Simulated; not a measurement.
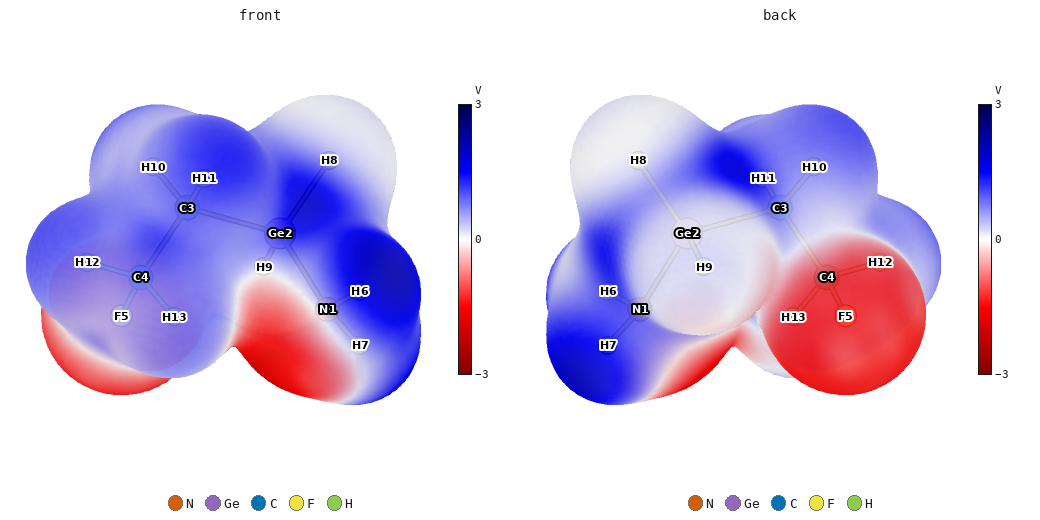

Figure 1: C$_{2}$H$_{8}$FGeN. The electrostatic potential painted on the density surface at 0.004 e/bohr³, seen from the front and from behind; red is negative and blue positive.

Level of theory: RKS PBE0-D4/def2-SVP.

```xyz
13

N    -1.9371    0.0936   -0.6951
Ge   -0.5715   -1.1417   -0.6143
C     0.7367   -0.4193    0.6576
C     1.1080    1.0097    0.3384
F     1.6178    1.0900   -0.9397
H    -2.6247    0.0257    0.0505
H    -2.4325    0.1094   -1.5821
H    -1.0289   -2.5375   -0.1167
H    -0.0086   -1.2690   -2.0383
H     1.6310   -1.0634    0.6664
H     0.2949   -0.4688    1.6668
H     1.8753    1.3963    1.0325
H     0.2183    1.6595    0.3914
```

Q: Which sites attract a positive test charge, and which a negative one?

A: A positive charge is drawn to the negative regions and a negative charge to the positive ones. The most negative region (about −1.8 V) lies over N1, the most positive (about +2.0 V) over H6 and H7. N1 is a likely acceptor of a hydrogen bond.

Timing: the PBE0-D4/def2-SVP relaxation behind this (13 atoms in its input) needed 39 s (wall time) on 2 threads of Intel Xeon 6975P-C (Granite Rapids), with a peak memory of 0.35 GiB. The host was shared, so the time is rough. The program was a development build.
